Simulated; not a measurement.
# Sr3Ru: from a guess to a relaxed structure, part 2 of 3

Aim: relax a trial structure of Sr3Ru and see where it ends.

DFT PBE, scalar-relativistic, plane waves, PAW. The steps go on from the part before.

## 4. Coarse relaxation, continued

The end of the coarse run is made exact in the group found at a tolerance of 0.06 Å and reduced to its primitive cell.

Input file input.yaml:

```yaml
crystal:
  lattice:
    - [6.8076922606, 0.0, 0.0]
    - [-3.4038461303, 5.8956344388, 0.0]
    - [0.0, 0.0, 3.2376589678]
  atoms:
    - { symbol: Sr, position: [0.5, 0.0, 0.5] }
    - { symbol: Sr, position: [0.0, 0.5, 0.5] }
    - { symbol: Sr, position: [0.5, 0.5, 0.5] }
    - { symbol: Ru, position: [0.0, 0.0, 0.0] }
basis:
  ecutwfc: 420
kpoints:
  mp_grid: { grid: [3, 3, 6] }
hamiltonian:
  xc: pbe
scf:
  occupations: { method: gaussian, width: 0.1 }
  lower_state_search: "off"
output:
  forces: true
  stress: true
  eigenvalues: true
relax:
  adjacent_minimum: "off"
  f_tol: 0.04
  max_steps: 70
  cell: { stress_tol: 0.4 }
```

Run with:

```console
> dft run input.yaml --threads 1 --pin off --max-ram 2048MiB --backend cpu --events-out ev --progress --plain --runs-dir out
```

Output, cut to the lines that bear on the results:

```text
[...]
relax step   3: F+E_penalty+E_count = -16507.50641895 eV  Δ(F+E_penalty+E_count) = +4.900e-5 eV  max|allowed force component| = 4.750e-30 eV/Å  Δτ_max = 0.0000 Å  P = -0.114 GPa  Ω = 128.962 Å³  stress off target by 2.81e-1 GPa  SCF on the basis re-selected at this cell (its energy is not [...]
SCF converged after 6 iterations
Free energy (F): -16507.506419 eV
[...]
E sigma→0 (E₀):  -16507.490973 eV
[...]
    - [6.731801254787147, 0.0, -6.471325155779592e-34]
    - [-3.3659006273935734, 5.82991089987363, 4.128866129108466e-19]
    - [-2.6673284728323457e-34, 2.267416779057414e-19, 3.2860056890578386]
  atoms:
    - { symbol: Sr, position: [0.5, -6.018531076210112e-36, 0.5000000000000001] }
    - { symbol: Sr, position: [-9.723205114106282e-21, 0.5, 0.5000000000000001] }
    - { symbol: Sr, position: [0.5, 0.5, 0.5000000000000001] }
    - { symbol: Ru, position: [7.437337059158336e-36, 5.444508600318799e-36, 0.0] }
```

Wall time 16 s (1 thread of Arm Neoverse N1, shared host); peak memory 0.37 GiB.

## 5. Spin check on a coarse mesh

Input file input.yaml:

```yaml
crystal:
  lattice:
    - [6.7318012548, 0.0, 0.0]
    - [-3.3659006274, 5.8299108999, 0.0]
    - [0.0, 0.0, 3.2860056891]
  atoms:
    - { symbol: Sr, position: [0.5, 0.0, 0.5] }
    - { symbol: Sr, position: [0.0, 0.5, 0.5] }
    - { symbol: Sr, position: [0.5, 0.5, 0.5] }
    - { symbol: Ru, position: [0.0, 0.0, 0.0], spin: 1.0 }
basis:
  ecutwfc: 420
kpoints:
  mp_grid: { grid: [3, 3, 6] }
hamiltonian:
  xc: pbe
scf:
  occupations: { method: gaussian, width: 0.1 }
  lower_state_search: "off"
output:
  forces: true
  stress: true
  eigenvalues: true
  populations: true
magnetization:
  spin_polarized: true
```

Run with:

```console
> dft run input.yaml --threads 1 --pin off --max-ram 2048MiB --backend cpu --events-out ev --progress --plain --runs-dir out
```

Output, cut to the lines that bear on the results:

```text
[...]
SCF converged after 20 iterations
Magnetization: 1.1748 μB (23.5874 up, 22.4126 down)
Absolute magnetization: 1.7393 μB (∫|ρ↑−ρ↓|, with the PAW one-centre terms)
Spin contamination: 0.1742 ħ² per cell (⟨S²⟩ above its minimum at these occupations)
[...]
        0.402039       0.000000       0.000000
       -0.000000       0.402039      -0.000000
        0.000000      -0.000000       1.046584
  P = ⅓ Tr σ = 0.6169 GPa (6.169 kbar)
--- Band table (eV; the first three rows and the last of 24) ---
[...]
--- Löwdin populations: 4 sites ---
  site symbol       q [e]    m [muB]
     0     Sr      8.9423    -0.0315
     1     Sr      8.9423    -0.0315
     2     Sr      8.9423    -0.0315
     3     Ru     17.0706     1.3974
  spilling = 0.045705 (of n_electrons = 46.000000)
```

Run time: 22 s. Hardware: 1 thread of Arm Neoverse N1, shared host; peak memory 0.38 GiB.

By site:

| atom | moment in the atom's sphere (μB) | Löwdin electrons |
| --- | --- | --- |
| Sr1 | -0.03 | 8.94 |
| Sr2 | -0.03 | 8.94 |
| Sr3 | -0.03 | 8.94 |
| Ru4 | 1.36 | 17.07 |

The Löwdin counts miss 2.10 of the 46 electrons, which the atomic orbitals do not span, so they are no charges.

The same cell is solved with trial moments on Ru. The largest site moment that stays is 1.36 μB and the cell's total 1.17 μB. The workflow keeps spin only above 0.25 μB on a site, so spin is kept from here on.

## 6. Relaxation on the finer mesh

The end of the coarse run is made exact in the group found at a tolerance of 0.06 Å and reduced to its primitive cell.

Input file input.yaml:

```yaml
crystal:
  lattice:
    - [6.7318012548, 0.0, 0.0]
    - [-3.3659006274, 5.8299108999, 0.0]
    - [0.0, 0.0, 3.2860056891]
  atoms:
    - { symbol: Sr, position: [0.5, 0.0, 0.5] }
    - { symbol: Sr, position: [0.0, 0.5, 0.5] }
    - { symbol: Sr, position: [0.5, 0.5, 0.5] }
    - { symbol: Ru, position: [0.0, 0.0, 0.0], spin: 1.49 }
basis:
  ecutwfc: 420
kpoints:
  mp_grid: { grid: [12, 12, 14] }
hamiltonian:
  xc: pbe
scf:
  occupations: { method: gaussian, width: 0.1 }
output:
  forces: true
  stress: true
  eigenvalues: true
  populations: true
  write_density: true
  write_potential: true
  elf: true
  volumetric_format: npy
magnetization:
  spin_polarized: true
relax:
  adjacent_minimum: "off"
  f_tol: 0.01
  max_steps: 80
  cell: { stress_tol: 0.05 }
```

Run with:

```console
> dft run input.yaml --threads 1 --pin off --max-ram 2048MiB --backend cpu --events-out ev --progress --plain --runs-dir out
```

Output:

```text
Warning: RAYON_NUM_THREADS=1 ignored (pool sized by the plan → 1); use --threads N
[... 9 set-up lines as earlier in the session ...]
Crystal: 4 atoms, lattice volume = 128.962 Å³
Basis set: ecut = 420 eV, 2555 PW (Γ), exchange–correlation on 90×90×48 points (8 copies of the dense FFT grid, shifted against one another)
Bands: 29, of which v1, the nominal top of the filled ones, is band 23 counted from 1 (22 counted from 0)
[... 1 set-up line as earlier in the session ...]
Space group: P6/mmm (ITA 191), of the structure as read, at distance tolerance 5.1e-5 Å
Magnetic group: BNS 191.233 (UNI 1463), of the structure as read, at distance tolerance 5.1e-5 Å
k-points: 152 of 2016
[... 5 set-up lines as earlier in the session ...]
Initial density: superposition of atomic densities (chi_scale 0.1, normalization cell, long waves kept (reshape's long-wave potential 0.01 eV rms))
Starting moments: Σ|m| = 1.49 μB on 1 of 4 sites
[... 2 set-up lines as earlier in the session ...]
SCF iter   1: F=—  HF=-16491.041180 eV  |F-HF|=—  |Δ(HF+E_count)|=         —  Δρ=1.06e-1 (↑1.06e-1 ↓8.17e-2)  dr2=1.46e2  dr2_m=1.95e-1  M=1.136 μB ∫|m|=1.235 μB  β_m=0.30  ethr=3.10e-3  ⟨swp⟩=10.6  Hψ=52445  notcnv=0
Mixer restart at iter 1: flushing history
preconditioner: auto → Kerker (q_TF=auto, 2.298 Å⁻¹)  [metal: Δε(μ)=0.005 eV  Ē_g=2.696 eV  σ=0.100 eV  W_gap=0.03  n_scr=32 (ndim 8)  ℏωp=12.2 eV  f_vac=0.000  D(μ)=5.81/eV (n_scr^D=56)]
spin=Collinear: Kerker preconditioning applied to the charge; magnetization (m = ρ↑ − ρ↓) channel mixes plain (no charge-response kernel on spin).
SCF iter   2: F=—  HF=-16507.558792 eV  |F-HF|=—  |Δ(HF+E_count)|=    1.65e1  Δρ=1.88e-2 (↑1.61e-2 ↓1.88e-2)  dr2=7.55e0  dr2_m=1.79e-2  M=1.347 μB ∫|m|=1.520 μB  β_m=0.33  ethr=3.10e-3  ⟨swp⟩=5.2  Hψ=30651  notcnv=1  defer=165
SCF iter   3: F=—  HF=-16506.588628 eV  |F-HF|=—  |Δ(HF+E_count)|=   9.70e-1  Δρ=1.27e-2 (↑1.27e-2 ↓1.01e-2)  dr2=1.66e0  dr2_m=2.32e-2  M=1.404 μB ∫|m|=1.577 μB  β_m=0.66  ethr=3.10e-3  ⟨swp⟩=3.6  Hψ=17277  notcnv=1  defer=171
SCF iter   4: F=—  HF=-16507.396809 eV  |F-HF|=—  |Δ(HF+E_count)|=   8.08e-1  Δρ=1.12e-2 (↑7.73e-3 ↓1.12e-2)  dr2=1.77e0  dr2_m=7.37e-3  M=1.199 μB ∫|m|=1.514 μB  β_m=0.69  ethr=3.10e-3  ⟨swp⟩=4.1  Hψ=20643  notcnv=0  defer=194
SCF iter   5: F=—  HF=-16507.470737 eV  |F-HF|=—  |Δ(HF+E_count)|=   7.39e-2  Δρ=8.36e-3 (↑6.49e-3 ↓8.36e-3)  dr2=1.00e0  dr2_m=2.46e-3  M=1.162 μB ∫|m|=1.500 μB  β_m=0.85  ethr=3.10e-3  ⟨swp⟩=1.2  Hψ=10778  notcnv=0  defer=184
SCF iter   6: F=—  HF=-16507.579208 eV  |F-HF|=—  |Δ(HF+E_count)|=   1.08e-1  Δρ=2.00e-3 (↑2.00e-3 ↓1.16e-3)  dr2=5.76e-2  dr2_m=5.57e-4  M=1.135 μB ∫|m|=1.493 μB  β_m=0.92  ethr=2.18e-3  ⟨swp⟩=3.3  Hψ=13760  notcnv=0  defer=241
SCF iter   7: F=—  HF=-16507.580644 eV  |F-HF|=—  |Δ(HF+E_count)|=         —  Δρ=2.85e-3 (↑2.85e-3 ↓9.22e-4)  dr2=5.48e-2  dr2_m=1.28e-3  M=1.206 μB ∫|m|=1.580 μB  β_m=0.92  ethr=1.25e-4  ⟨swp⟩=1.5  Hψ=11251  notcnv=0  defer=239
Mixer restart at iter 7: flushing history
SCF iter   8: F=—  HF=-16507.585624 eV  |F-HF|=—  |Δ(HF+E_count)|=   4.98e-3  Δρ=2.19e-3 (↑1.29e-3 ↓2.19e-3)  dr2=1.40e-2  dr2_m=5.69e-4  M=1.228 μB ∫|m|=1.647 μB  β_m=0.79  ethr=1.19e-4  ⟨swp⟩=2.7  Hψ=17687  notcnv=0  defer=249
SCF iter   9: F=—  HF=-16507.587745 eV  |F-HF|=—  |Δ(HF+E_count)|=   2.12e-3  Δρ=6.93e-4 (↑6.93e-4 ↓6.40e-4)  dr2=6.25e-4  dr2_m=4.73e-4  M=1.240 μB ∫|m|=1.667 μB  β_m=0.89  ethr=3.03e-5  ⟨swp⟩=2.1  Hψ=16679  notcnv=0  defer=238
SCF iter  10: F=—  HF=-16507.588161 eV  |F-HF|=—  |Δ(HF+E_count)|=   4.16e-4  Δρ=5.63e-4 (↑1.84e-4 ↓5.63e-4)  dr2=8.02e-4  dr2_m=1.45e-4  M=1.262 μB ∫|m|=1.717 μB  β_m=0.95  ethr=1.36e-6  ⟨swp⟩=2.2  Hψ=13605  notcnv=0  defer=239
SCF iter  11: F=—  HF=-16507.588354 eV  |F-HF|=—  |Δ(HF+E_count)|=   1.93e-4  Δρ=3.49e-4 (↑1.81e-4 ↓3.49e-4)  dr2=1.02e-3  dr2_m=1.34e-5  M=1.257 μB ∫|m|=1.727 μB  β_m=0.83  ethr=1.36e-6  ⟨swp⟩=2.4  Hψ=11310  notcnv=0  defer=237
SCF iter  12: F=—  HF=-16507.588266 eV  |F-HF|=—  |Δ(HF+E_count)|=   8.75e-5  Δρ=1.55e-4 (↑1.15e-4 ↓1.55e-4)  dr2=2.67e-4  dr2_m=1.57e-6  M=1.261 μB ∫|m|=1.734 μB  β_m=0.91  ethr=1.36e-6  ⟨swp⟩=1.3  Hψ=9308  notcnv=0  defer=237
SCF iter  13: F=—  HF=-16507.588244 eV  |F-HF|=—  |Δ(HF+E_count)|=   2.27e-5  Δρ=3.33e-5 (↑3.33e-5 ↓2.98e-5)  dr2=1.23e-5  dr2_m=1.35e-7  M=1.264 μB ∫|m|=1.741 μB  β_m=0.96  ethr=5.80e-7  ⟨swp⟩=1.6  Hψ=9513  notcnv=0  defer=238
SCF iter  14: F=—  HF=-16507.588244 eV  |F-HF|=—  |Δ(HF+E_count)|=   3.41e-7  Δρ=9.80e-6 (↑5.32e-6 ↓9.80e-6)  dr2=7.60e-7  dr2_m=2.10e-8  M=1.265 μB ∫|m|=1.745 μB  β_m=0.95  ethr=2.67e-8  ⟨swp⟩=2.0  Hψ=12398  notcnv=0  defer=238
SCF iter  15: F=—  HF=-16507.588244 eV  |F-HF|=—  |Δ(HF+E_count)|=   6.98e-8  Δρ=4.71e-6 (↑2.04e-6 ↓4.71e-6)  dr2=1.39e-7  dr2_m=3.50e-9  M=1.265 μB ∫|m|=1.745 μB  β_m=0.97  ethr=1.65e-9  ⟨swp⟩=2.1  Hψ=11827  notcnv=0  defer=239
SCF iter  16: F=—  HF=-16507.588244 eV  |F-HF|=—  |Δ(HF+E_count)|=   2.19e-8  Δρ=1.51e-6 (↑4.64e-7 ↓1.51e-6)  dr2=1.30e-8  dr2_m=5.18e-10  M=1.266 μB ∫|m|=1.746 μB  β_m=0.99  ethr=3.02e-10  ⟨swp⟩=2.0  Hψ=11029  notcnv=0  defer=237
iter 17 did not close the SCF: its close was put off until two iterations running show no level that it waits for move by more than its bar (scf_convergence_deferred on its scf_iter line)
SCF iter  17: F=-16507.588244 eV  HF=-16507.588244 eV  |F-HF|=5.06e-9  |Δ(HF+E_count)|=   2.98e-9  Δρ=6.67e-7 (↑5.46e-7 ↓6.67e-7)  dr2=5.45e-9  dr2_m=2.25e-11  M=1.266 μB ∫|m|=1.746 μB  β_m=0.99  ethr=2.84e-11  ⟨swp⟩=14.2  Hψ=67310  notcnv=0
iter 18 did not close the SCF: its close was put off until two iterations running show no level that it waits for move by more than its bar (scf_convergence_deferred on its scf_iter line)
SCF iter  18: F=-16507.588244 eV  HF=-16507.588244 eV  |F-HF|=1.04e-9  |Δ(HF+E_count)|=  1.89e-10  Δρ=3.75e-7 (↑1.79e-7 ↓3.75e-7)  dr2=1.13e-9  dr2_m=1.75e-11  M=1.266 μB ∫|m|=1.746 μB  β_m=1.00  ethr=1.18e-11  ⟨swp⟩=5.9  Hψ=41172  notcnv=0
SCF iter  19: F=-16507.588244 eV  HF=-16507.588244 eV  |F-HF|=9.46e-11  |Δ(HF+E_count)|=  4.37e-11  Δρ=9.65e-8 (↑6.90e-8 ↓9.65e-8)  dr2=1.00e-10  dr2_m=5.62e-13  M=1.266 μB ∫|m|=1.746 μB  ethr=2.46e-12  ⟨swp⟩=5.9  Hψ=41792  notcnv=0
SCF 1 converged in 19 iterations: F = -16507.588244 eV  dr2 = 1.00e-10
relax step   1: F+E_penalty+E_count = -16507.58824394 eV  Δ(F+E_penalty+E_count) = +0.000e0 eV  max|allowed force component| = 4.312e-29 eV/Å  Δτ_max = 0.0000 Å  P = +0.835 GPa  Ω = 128.962 Å³  (19 SCF iters, dr2 threshold 1.00e-7 eV, accepted)
[... 22 lines left out ...]
relax step   2: F+E_penalty+E_count = -16507.60090129 eV  Δ(F+E_penalty+E_count) = -1.266e-2 eV  max|allowed force component| = 9.729e-30 eV/Å  Δτ_max = 0.0000 Å  P = +0.370 GPa  Ω = 132.018 Å³  energy of the carried Pulay correction = -1.872e-4 eV  (11 SCF iters, dr2 threshold 4.00e-7 eV, accepted)
[... 15 lines left out ...]
relax step   3: F+E_penalty+E_count = -16507.60373694 eV  Δ(F+E_penalty+E_count) = -2.836e-3 eV  max|allowed force component| = 3.366e-29 eV/Å  Δτ_max = 0.0000 Å  P = +0.001 GPa  Ω = 134.645 Å³  energy of the carried Pulay correction = -3.397e-4 eV  (9 SCF iters, dr2 threshold 4.00e-7 eV, accepted)
[... 13 lines left out ...]
relax step   4: F+E_penalty+E_count = -16507.60376832 eV  Δ(F+E_penalty+E_count) = -3.138e-5 eV  max|allowed force component| = 4.347e-30 eV/Å  Δτ_max = 0.0000 Å  P = -0.000 GPa  Ω = 134.663 Å³  energy of the carried Pulay correction = -3.418e-4 eV  (9 SCF iters, dr2 threshold 9.80e-9 eV, accepted)
[... 16 lines left out ...]
relax step   5: F+E_penalty+E_count = -16507.60408938 eV  Δ(F+E_penalty+E_count) = -3.211e-4 eV  max|allowed force component| = 6.311e-30 eV/Å  Δτ_max = 0.0000 Å  P = -0.001 GPa  Ω = 134.663 Å³  stress off target by 9.89e-3 GPa  SCF on the basis re-selected at this cell (its energy is not comparable with the rows above)  (10 SCF iters)
basis re-selected at this cell: Δ(F+E_penalty+E_count) = -3.211e-4 eV, ΔP = -0.001 GPa vs the last step (what re-selecting the basis moved, of the pressure what is left beyond the Pulay correction that the steps carried, after the strain that the cell walked since its last selection, with what the two solves' SCF thresholds leave and, on support functions, any second-order correction that the steps lacked; it is no measure of the basis error at this ecutwfc). The dense FFT grid was sized anew with the basis: this SCF ran on 48×48×24 points, the steps before it on 45×45×24, so part of this shift can come from that change (see relax.cell in the input reference). This SCF's stress stands 9.89e-3 GPa from its target on what of the cell is left free (relax.cell.stress_tol is 5.00e-2 GPa) and its largest allowed force component is 6.31e-30 eV/Å (relax.f_tol is 1.00e-2 eV/Å): within both
SCF converged after 10 iterations
Magnetization: 1.3363 μB (23.6682 up, 22.3318 down)
Absolute magnetization: 1.8765 μB (∫|ρ↑−ρ↓|, with the PAW one-centre terms)
Spin contamination: 0.1516 ħ² per cell (⟨S²⟩ above its minimum at these occupations)
Per-site moments (μB) at R_I (Å): [(-0.012010300226463601, 1.3837612162230772), (-0.012010300226463788, 1.3837612162230772), (-0.01201030022646385, 1.3837612162230772), (1.4021812975330041, 1.3837612162230772)]
Free energy (F): -16507.604089 eV
Harris-Foulkes:  -16507.604089 eV  (|F-HF|=3.64e-12)
Internal energy: -16507.582216 eV  (E = F + TS)
E sigma→0 (E₀):  -16507.593153 eV
Entropy (-TS):   -0.021873 eV (-5.468 meV/atom)
Fermi energy:    8.607932 eV
--- Per-component energies (eV) ---
  E_band       = -552.351245
  E_kinetic    = 1246.291281
  E_local      = -4295.955884  (includes V_loc(G=0)·N_el)
  E_nonlocal   = 955.002656
  E_hartree    = 1303.420922
  E_xc         = -705.374273
  E_vxc        = -718.380716  (∫ρ·V_xc dr)
  E_paw        = -11546.606464  (= ΣΔE_a)
  E_vpaw       = -346.150258  (= ΣTr[D̂ρ^β])
  E_aug_tail   = -0.000181  (compensation charges beyond the density's cutoff)
  E_ewald      = -3464.360275
  E_smearing   = -0.021873  (= −TS)
  E_closure    = 0.000000  (closes the sum)
  Σ components = -16507.604089   (vs F -16507.604089, Δ=0.00e0)
--- Forces (eV/Å), atoms counted from 1 ---
  atom   1  Sr     0.00000000    -0.00000000     0.00000000
  atom   2  Sr     0.00000000     0.00000000     0.00000000
  atom   3  Sr    -0.00000000     0.00000000     0.00000000
  atom   4  Ru     0.00000000     0.00000000     0.00000000
  max |Σ_I F_I| component: 8.41e-30 eV/Å
--- Stress (GPa, compression-positive) ---
        0.003764      -0.000000      -0.000000
       -0.000000       0.003764      -0.000000
       -0.000000      -0.000000      -0.009895
  P = ⅓ Tr σ = -0.0008 GPa (-0.008 kbar)
--- Band table (eV; the first three rows and the last of 304) ---
  k-point 0 ↑: bands = ["-63.4503", "-33.5315", "-33.4289", "-33.4289", "-27.4507", "-27.3311", "-27.3311", "-10.1857", "-9.6414", "-9.6414", "-9.0557", "-9.0545", "-9.0355", "-9.0355", "-8.9399", "-8.9399", "4.6151", "6.4681", "6.9534", "6.9534", "7.5059", "8.0566", "8.0566", "9.4289", "9.4289", "9.4388", "9.8392", "9.8392", "10.0360"]
[... 3 lines left out ...]
--- Relaxed structure (4 steps of the walk, 4 accepted, 1 SCFs on fresh bases) ---
  F+E_penalty+E_count = -16507.60408938 eV   max|allowed force component| = 6.311e-30 eV/Å   (the final SCF, on the basis selected at the relaxed cell)
  cell:  # Å, volume = 134.6629 Å³
    - [6.8083217450964675, -3.487044184344049e-33, -4.0150963094319565e-18]
    - [-3.4041608725482337, 5.896179588391543, 2.007548154715979e-18]
    - [-1.9598958459525342e-18, 6.680675129464416e-34, 3.354572645389278]
  atoms:
    - { symbol: Sr, position: [0.5, -6.452211684231341e-36, 0.5] }
    - { symbol: Sr, position: [1.4393384444294972e-19, 0.5, 0.5] }
    - { symbol: Sr, position: [0.5, 0.5, 0.5] }
    - { symbol: Ru, position: [-8.375266123594803e-35, 1.0409568183893208e-35, -6.105214705068999e-37] }
--- Löwdin populations: 4 sites ---
  site symbol       q [e]    m [muB]
     0     Sr      8.9944    -0.0134
     1     Sr      8.9944    -0.0134
     2     Sr      8.9944    -0.0134
     3     Ru     17.0536     1.4302
  spilling = 0.042681 (of n_electrons = 46.000000)
```

Wall time 16 min (1 thread of Arm Neoverse N1, shared host); peak memory 1 GiB.

Step by step:

| step | E - E(step 1) (eV/cell) | largest force component (eV/Å) | pressure (GPa) | volume (Å³) |
| --- | --- | --- | --- | --- |
| 1 | 0.0000 | 0.0000 | 0.84 | 128.96 |
| 2 | -0.0127 | 0.0000 | 0.37 | 132.02 |
| 3 | -0.0155 | 0.0000 | 0.00 | 134.65 |
| 4 | -0.0155 | 0.0000 | 0.00 | 134.66 |
| 5 | -0.0158 | 0.0000 | 0.00 | 134.66 |

Step 1 is the start. Step 5 repeats the geometry before it on a plane-wave basis chosen anew for that cell, so its energy need not be comparable with the rows above.

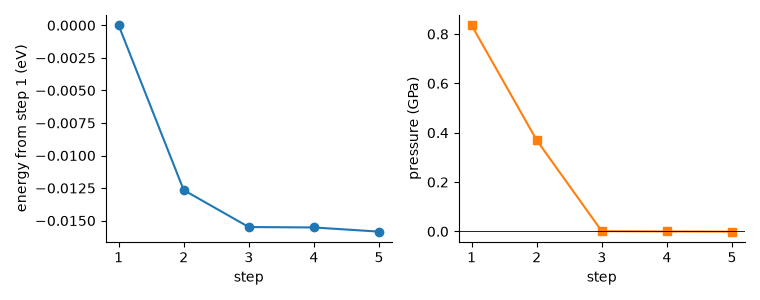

Energy and pressure along the relaxation.

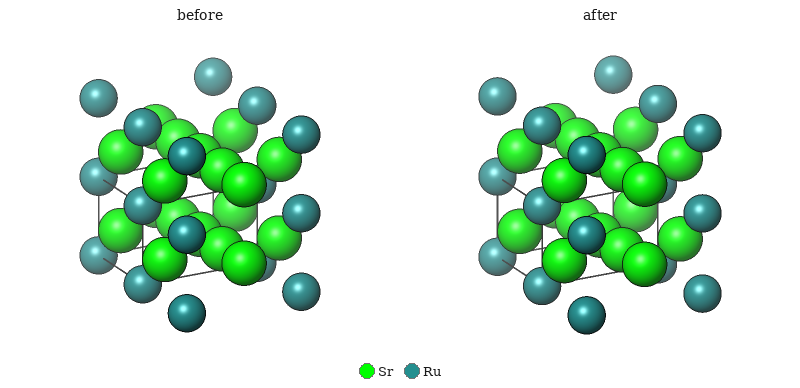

Before and after, at one scale. The change is too small to see at this scale.

|  | before | after | change |
| --- | --- | --- | --- |
| a (Å) | 6.732 | 6.808 | +1.1 % |
| b (Å) | 6.732 | 6.808 | +1.1 % |
| c (Å) | 3.286 | 3.355 | +2.1 % |
| volume (Å³/atom) | 32.24 | 33.67 | +4.4 % |
| shortest distance (Å) | 3.286 | 3.355 | +2.1 % |
| space group (0.01 Å) | P6/mmm | P6/mmm | same |

The run keeps the 24 symmetry operations of the start, so it could not have lowered the symmetry.

Site by site:

| atom | moment in the atom's sphere (μB) | Löwdin electrons |
| --- | --- | --- |
| Sr1 | -0.01 | 8.99 |
| Sr2 | -0.01 | 8.99 |
| Sr3 | -0.01 | 8.99 |
| Ru4 | 1.40 | 17.05 |

The Löwdin counts miss 1.96 of the 46 electrons, which the atomic orbitals do not span, so they are no charges.

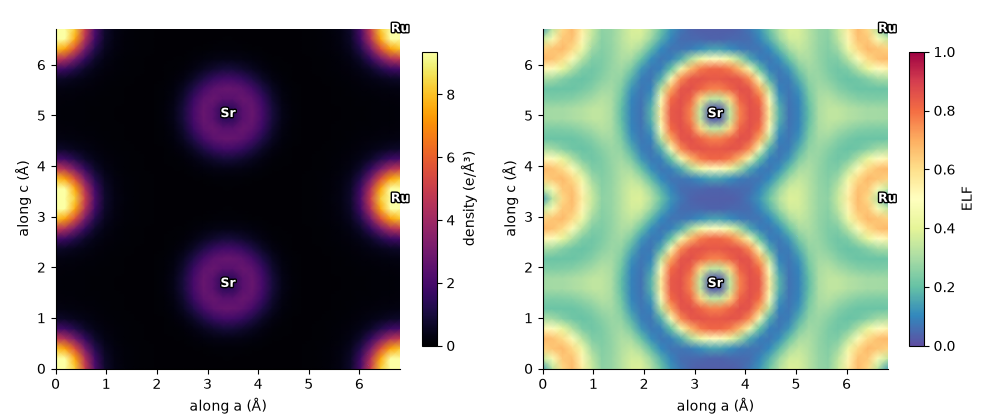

Density (left) and ELF (right) in a lattice plane of the grid's cell (edges 6.81 and 3.35 Å, at 0.000 of the third edge), which holds Sr and Ru. Only atoms in the plane are labelled. Both are smooth fields of the valence electrons: close to the nuclei they are not physical.

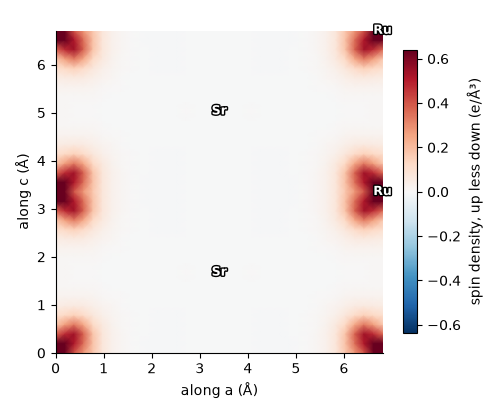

Spin density in a lattice plane of the grid's cell (edges 6.81 and 3.35 Å, at 0.000 of the third edge), which holds Sr and Ru.

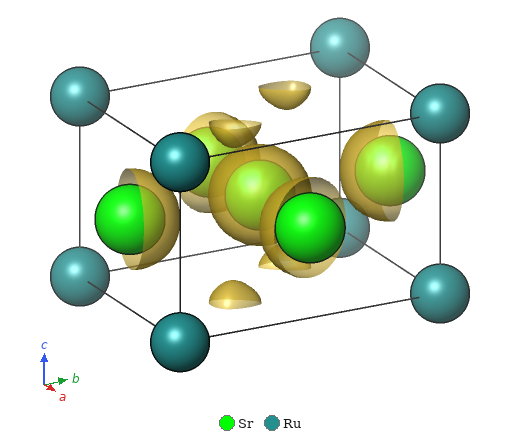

Surface of ELF = 0.77, drawn in one cell.

The highest ELF values outside the cores: 0.83 between the atoms, 2.5 Å from Sr.

(Part 2 of 3 ends here.)
